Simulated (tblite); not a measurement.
**Geometry relaxation, with input and output: C₃H₁₀BNO₂Si₂ (part 1 of 2)**

System: C₃H₁₀BNO₂Si₂.
Method: GFN2-xTB geometry optimisation, gas phase (tblite 0.8.0).

It belongs to a series of runs on one base structure; here: H on C replaced by N(SiH3)2.

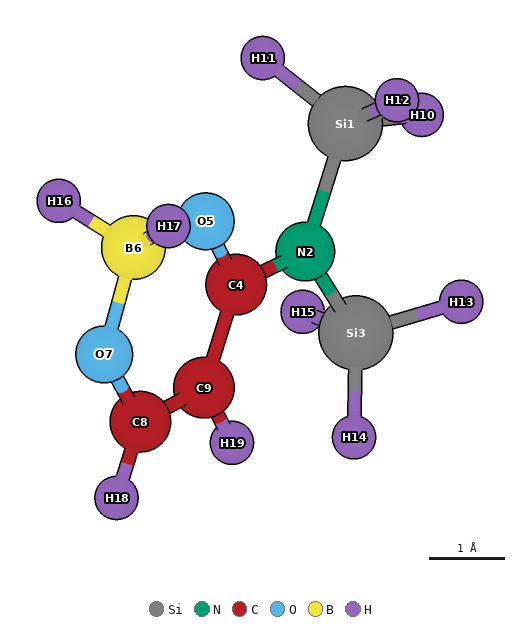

*The starting structure (ball-and-stick view, seen at a tilt; atoms are numbered from 1 in the order of the input).*

The input
```
{"job": {"kind": "relax", "xc": "GFN2-xTB", "basis": "xTB"}, "charge": 0, "multiplicity": 1}
Si    -1.904300    -1.712000    -0.181800
N     -1.093400    -0.105200    -0.076000
Si    -2.135000     1.330900    -0.060200
C      0.335200    -0.019800     0.008500
O      0.990500    -1.103000     0.015200
B      2.474500    -1.126500     0.087500
O      3.068300     0.236800     0.177500
C      2.322100     1.394200     0.192900
C      1.005200     1.264400     0.110900
H     -3.380500    -1.464200    -0.161700
H     -1.541400    -2.391000    -1.406100
H     -1.615900    -2.473600     1.015700
H     -3.408400     0.995900     0.665800
H     -1.542800     2.512600     0.528300
H     -2.574700     1.551900    -1.461300
H      2.959000    -1.644900    -0.863100
H      2.799900    -1.793200     1.019100
H      2.806000     2.350300     0.257600
H      0.425900     2.205700     0.123600
```

The first line tells a small driver script what to run in tblite; the rest is the geometry in Å.

Machine: 1 CPU thread, shared host.

Command:
```bash
OMP_NUM_THREADS=1 python <driver script> task.json out
```

Output
```
step      E/eV     max force
  0    -744.48837    5.192
  1    -744.95209    2.418
  2    -745.06489    0.983
  3    -745.13856    0.726
  4    -745.19274    0.609
  5    -745.22597    0.701
  6    -745.25834    0.566
  7    -745.28496    0.411
  8    -745.30578    0.481
  9    -745.32682    0.403
 10    -745.34651    0.383
 11    -745.36410    0.335
 12    -745.38175    0.325
 13    -745.40095    0.334
 14    -745.42201    0.419
 15    -745.44454    0.386
 16    -745.46738    0.393
 17    -745.48645    0.305
 18    -745.50146    0.291
 19    -745.51492    0.247
 20    -745.52521    0.207
 21    -745.53425    0.241
 22    -745.54472    0.278
 23    -745.55634    0.299
 24    -745.56675    0.196
 25    -745.57351    0.160
 26    -745.57687    0.124
 27    -745.57906    0.130
 28    -745.58088    0.103
 29    -745.58222    0.078
 30    -745.58315    0.071
 31    -745.58388    0.075
 32    -745.58461    0.056
 33    -745.58529    0.060
 34    -745.58579    0.043
 35    -745.58611    0.039
 36    -745.58638    0.042
 37    -745.58673    0.054
 38    -745.58718    0.062
 39    -745.58764    0.060
 40    -745.58799    0.056
 41    -745.58825    0.041
 42    -745.58851    0.041
 43    -745.58882    0.044
 44    -745.58912    0.039
 45    -745.58937    0.047
 46    -745.58963    0.051
 47    -745.58997    0.050
 48    -745.59046    0.050
 49    -745.59107    0.049
 50    -745.59168    0.053
 51    -745.59220    0.052
 52    -745.59271    0.055
 53    -745.59335    0.062
 54    -745.59407    0.064
 55    -745.59479    0.064
 56    -745.59541    0.062
 57    -745.59595    0.065
 58    -745.59653    0.063
 59    -745.59726    0.066
 60    -745.59832    0.081
 61    -745.59986    0.110
 62    -745.60176    0.116
 63    -745.60307    0.125
 64    -745.59977    0.298
 65    -745.60559    0.088
 66    -745.60653    0.072
 67    -745.61066    0.135
 68    -745.61247    0.100
 69    -745.61458    0.085
 70    -745.61602    0.069
 71    -745.61649    0.061
 72    -745.61716    0.054
 73    -745.61768    0.060
 74    -745.61818    0.056
 75    -745.61866    0.050
 76    -745.61909    0.041
 77    -745.61940    0.036
 78    -745.61962    0.035
 79    -745.61983    0.032
 80    -745.62011    0.036
 81    -745.62043    0.037
 82    -745.62067    0.031
 83    -745.62081    0.030
 84    -745.62091    0.031
 85    -745.62104    0.032
 86    -745.62125    0.043
 87    -745.62153    0.054
 88    -745.62181    0.041
 89    -745.62199    0.024
 90    -745.62210    0.023
 91    -745.62221    0.035
 92    -745.62234    0.048
 93    -745.62248    0.043
 94    -745.62261    0.024
 95    -745.62269    0.023
 96    -745.62276    0.020
 97    -745.62283    0.028
 98    -745.62291    0.023
 99    -745.62296    0.017
100    -745.62300    0.015
101    -745.62304    0.017
102    -745.62310    0.024
103    -745.62319    0.026
104    -745.62330    0.026
105    -745.62337    0.016
106    -745.62341    0.014
107    -745.62343    0.013
108    -745.62347    0.017
109    -745.62352    0.021
110    -745.62359    0.026
111    -745.62366    0.029
112    -745.62376    0.025
113    -745.62386    0.021
114    -745.62393    0.017
115    -745.62397    0.011
116    -745.62400    0.011
117    -745.62404    0.014
118    -745.62409    0.018
119    -745.62413    0.014
120    -745.62415    0.008
```

Trajectory as extended XYZ (Å, eV, eV/Å), 12 of the 121 frames kept, from step=0 to step=120
```
19
Properties=species:S:1:pos:R:3:forces:R:3 step=0 energy=-744.48837
Si   -1.9043   -1.7120   -0.1818   -0.0380   0.3910   0.1920
N    -1.0934   -0.1052   -0.0760    2.2490   0.3600   0.2530
Si   -2.1350    1.3309   -0.0602   -0.9380  -0.4620  -0.3350
C     0.3352   -0.0198    0.0085   -1.8410   0.1060   0.0350
O     0.9905   -1.1030    0.0152   -1.6200   0.4150  -0.2260
B     2.4745   -1.1265    0.0875    1.0250  -0.4320   0.0620
O     3.0683    0.2368    0.1775   -0.5970   3.7430   0.2740
C     2.3221    1.3942    0.1929    2.6720  -4.4510  -0.0640
C     1.0052    1.2644    0.1109   -3.1940   0.8940  -0.1900
H    -3.3805   -1.4642   -0.1617    0.5820   0.0890  -0.1000
H    -1.5414   -2.3910   -1.4061    0.1770   0.0280  -0.2090
H    -1.6159   -2.4736    1.0157    0.2310  -0.0450   0.1920
H    -3.4084    0.9959    0.6658    0.7020   0.0760  -0.1310
H    -1.5428    2.5126    0.5283    0.0370   0.0730   0.1340
H    -2.5747    1.5519   -1.4613    0.2980   0.0060   0.2620
H     2.9590   -1.6449   -0.8631   -0.2670   0.0060  -0.6300
H     2.7999   -1.7932    1.0191   -0.1640   0.1910   0.5420
H     2.8060    2.3503    0.2576    0.4550  -0.0990   0.0380
H     0.4259    2.2057    0.1236    0.2310  -0.8890  -0.0960
19
Properties=species:S:1:pos:R:3:forces:R:3 step=11 energy=-745.36410
Si   -1.7632   -1.7010   -0.1455    0.1560   0.0640  -0.0270
N    -1.1005   -0.0509   -0.0312   -0.1910   0.0980  -0.0640
Si   -2.1994    1.3330   -0.0927    0.1700   0.0730   0.0830
C     0.2412    0.0173    0.0129   -0.1240  -0.0960   0.0190
O     0.8564   -1.1055   -0.0110   -0.1400   0.1080   0.0570
B     2.4280   -1.1578    0.0808    0.0010   0.0710   0.0100
O     3.0239    0.2209    0.1994    0.1250   0.1470  -0.0150
C     2.2858    1.2515    0.1862    0.2310   0.0220  -0.0260
C     0.9232    1.2486    0.0910   -0.0800   0.1620  -0.0360
H    -3.1979   -1.3883   -0.1958   -0.0020  -0.1100   0.0230
H    -1.4122   -2.3084   -1.4233    0.1850   0.0330   0.0760
H    -1.4642   -2.4429    1.0709    0.1330   0.0400  -0.0510
H    -3.3485    0.9420    0.7278    0.0590   0.0360  -0.1440
H    -1.5851    2.5046    0.5549   -0.1750  -0.1500  -0.1150
H    -2.4969    1.5711   -1.5173    0.0310  -0.0210   0.2570
H     2.8439   -1.6002   -0.9401   -0.1030  -0.2320  -0.0090
H     2.7369   -1.7049    1.0877   -0.1500  -0.2990  -0.0210
H     2.8204    2.2020    0.2567   -0.0290  -0.0280   0.0100
H     0.3983    2.1780    0.0813   -0.0980   0.0820  -0.0270
19
Properties=species:S:1:pos:R:3:forces:R:3 step=22 energy=-745.54472
Si   -1.5555   -1.6846   -0.1346   -0.0750  -0.1240   0.0230
N    -1.1356    0.0409   -0.0169   -0.0750  -0.0630  -0.0040
Si   -2.2470    1.3887   -0.0619   -0.1050  -0.0170  -0.0410
C     0.1916    0.1050    0.0180   -0.1440   0.1130  -0.0040
O     0.7531   -1.0464    0.0326   -0.1630  -0.0360  -0.0280
B     2.2784   -1.2295    0.0781    0.0800   0.0810   0.0230
O     2.9598    0.1485    0.1967   -0.1170  -0.2450  -0.0040
C     2.2722    1.2170    0.1647    0.0540  -0.0240  -0.0270
C     0.9104    1.3105    0.0497    0.1300  -0.0620   0.0310
H    -3.0257   -1.5473   -0.1964    0.1550  -0.1220  -0.0090
H    -1.0503   -2.2152   -1.3938   -0.0380   0.0380   0.0480
H    -1.1678   -2.3730    1.0876   -0.0400   0.0350  -0.0210
H    -3.4058    0.9049    0.6929    0.0610   0.0980  -0.1300
H    -1.6903    2.5712    0.6034   -0.0610  -0.0980  -0.0120
H    -2.4744    1.6334   -1.4935   -0.0620   0.0530   0.1490
H     2.6107   -1.7362   -0.9528    0.0230   0.0900   0.0790
H     2.5247   -1.8602    1.0615    0.0450   0.0740  -0.0680
H     2.8472    2.1327    0.2439    0.2070   0.1850  -0.0050
H     0.3944    2.2490    0.0136    0.1270   0.0230   0.0000
19
Properties=species:S:1:pos:R:3:forces:R:3 step=33 energy=-745.58529
Si   -1.4983   -1.6981   -0.1210    0.0050   0.0250  -0.0050
N    -1.1580    0.0615   -0.0229    0.0130   0.0090   0.0010
Si   -2.2885    1.3950   -0.0660    0.0320  -0.0510   0.0010
C     0.1694    0.1407    0.0209    0.0110   0.0350  -0.0060
O     0.7151   -1.0243    0.0391   -0.0350   0.0330   0.0020
B     2.2455   -1.2338    0.0818    0.0100  -0.0130  -0.0010
O     2.9510    0.1070    0.2031   -0.0480   0.0010   0.0060
C     2.2981    1.1970    0.1575   -0.0040   0.0210  -0.0080
C     0.9337    1.3240    0.0517    0.0150  -0.0020  -0.0010
H    -2.9664   -1.6645   -0.2031    0.0070   0.0180   0.0100
H    -0.9928   -2.1947   -1.3913   -0.0030  -0.0080   0.0200
H    -1.1261   -2.3556    1.1214   -0.0080   0.0300  -0.0120
H    -3.4727    0.9239    0.6388   -0.0230  -0.0330  -0.0160
H    -1.7256    2.5483    0.6320    0.0150  -0.0050   0.0380
H    -2.5329    1.7020   -1.4740   -0.0130   0.0160  -0.0290
H     2.5718   -1.7294   -0.9516    0.0050  -0.0150  -0.0180
H     2.4883   -1.8743    1.0540    0.0190  -0.0100   0.0170
H     2.9148    2.0960    0.2171   -0.0220   0.0020  -0.0080
H     0.4638    2.2885    0.0048    0.0240  -0.0520   0.0090
19
Properties=species:S:1:pos:R:3:forces:R:3 step=44 energy=-745.58912
Si   -1.4948   -1.6901   -0.1193    0.0210   0.0210   0.0110
N    -1.1544    0.0687   -0.0367    0.0010  -0.0060  -0.0040
Si   -2.2961    1.3904   -0.0703    0.0260  -0.0090   0.0070
C     0.1720    0.1475    0.0175    0.0010  -0.0150  -0.0120
O     0.7134   -1.0198    0.0425    0.0120   0.0110   0.0050
B     2.2461   -1.2375    0.0831   -0.0290   0.0080  -0.0080
O     2.9513    0.1027    0.2015   -0.0170   0.0210  -0.0030
C     2.3029    1.1955    0.1538    0.0100   0.0080  -0.0160
C     0.9396    1.3278    0.0493   -0.0120  -0.0060   0.0060
H    -2.9619   -1.6443   -0.1960   -0.0120  -0.0130  -0.0110
H    -0.9888   -2.2066   -1.3811   -0.0110  -0.0040   0.0220
H    -1.1283   -2.3216    1.1373   -0.0070  -0.0010  -0.0040
H    -3.4915    0.8858    0.5933   -0.0020  -0.0010  -0.0010
H    -1.7287    2.5122    0.6769   -0.0330  -0.0050   0.0030
H    -2.5421    1.7289   -1.4730    0.0320   0.0200   0.0100
H     2.5656   -1.7360   -0.9508    0.0110  -0.0040  -0.0300
H     2.4939   -1.8808    1.0521   -0.0050   0.0070   0.0250
H     2.9209    2.0940    0.2049    0.0000  -0.0070   0.0090
H     0.4712    2.2925    0.0074    0.0150  -0.0230  -0.0090
19
Properties=species:S:1:pos:R:3:forces:R:3 step=55 energy=-745.59479
Si   -1.4995   -1.6845   -0.0992    0.0050  -0.0180   0.0030
N    -1.1486    0.0735   -0.0546   -0.0350  -0.0320   0.0150
Si   -2.2949    1.3894   -0.0637   -0.0090   0.0340  -0.0030
C     0.1777    0.1495   -0.0008   -0.0290  -0.0200  -0.0230
O     0.7133   -1.0194    0.0366    0.0610   0.0180   0.0050
B     2.2453   -1.2359    0.0734   -0.0170  -0.0210   0.0010
O     2.9569    0.1022    0.1773   -0.0270   0.0210   0.0300
C     2.3103    1.1959    0.1381   -0.0270   0.0120  -0.0520
C     0.9473    1.3286    0.0245   -0.0460  -0.0150   0.0310
H    -2.9667   -1.6479   -0.2048    0.0250   0.0080   0.0120
H    -0.9869   -2.2567   -1.3325    0.0100   0.0100  -0.0070
H    -1.1483   -2.2749    1.1816   -0.0010  -0.0020   0.0020
H    -3.5143    0.8168    0.4953    0.0060   0.0350  -0.0360
H    -1.8039    2.4670    0.7950    0.0220  -0.0140   0.0050
H    -2.4521    1.8322   -1.4513    0.0180   0.0030   0.0290
H     2.5612   -1.7464   -0.9558    0.0150  -0.0070  -0.0180
H     2.4908   -1.8655    1.0522    0.0150  -0.0120   0.0120
H     2.9273    2.0937    0.1994    0.0130   0.0040  -0.0040
H     0.4752    2.2915   -0.0182    0.0030  -0.0030  -0.0020
```

Timing: the GFN2-xTB geometry optimisation behind this (19 atoms in its input) needed 1.1 s of wall time on one thread of Arm Neoverse V1, with a peak memory of 0.18 GiB. The machine was shared, so the time is rough.
